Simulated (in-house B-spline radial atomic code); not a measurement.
The Np¹¹⁺ ion in the configuration [Xe] 4f14 5d10 6s1 6p2 6f1 (high spin). Computed with an in-house B-spline radial code: non-relativistic Hartree-Fock, spin-polarised, average of configuration, point nucleus, basis-set limit.

```
Z = 93
electrons = 82.0
configuration = [Xe] 4f14 5d10 6s1 6p2 6f1
hamiltonian = nr
method = hf
spin_polarised = True
```

The run was one of a batch (task.json lists them), launched with:
```bash
python run_scf.py task.json out
```

Wanted: the number of electrons inside radius r (solid) and the radial density 4πr²ρ (dashed).

The count levels off at 82 electrons. Half of them lie within 0.304 bohr, 90 % within 0.950 bohr and 99 % within 2.10 bohr. The radial density has minima at 0.021, 0.083 and 0.22 bohr, where the count stands at 1.9, 11.5 and 30.8; these part the shells that the density resolves.

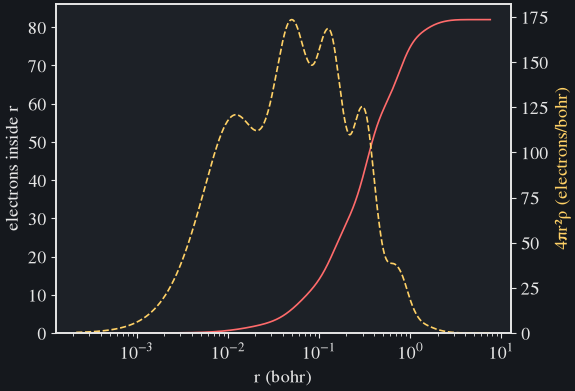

The calculation behind this needed 0.27 s (wall time) on one thread (processor not recorded).
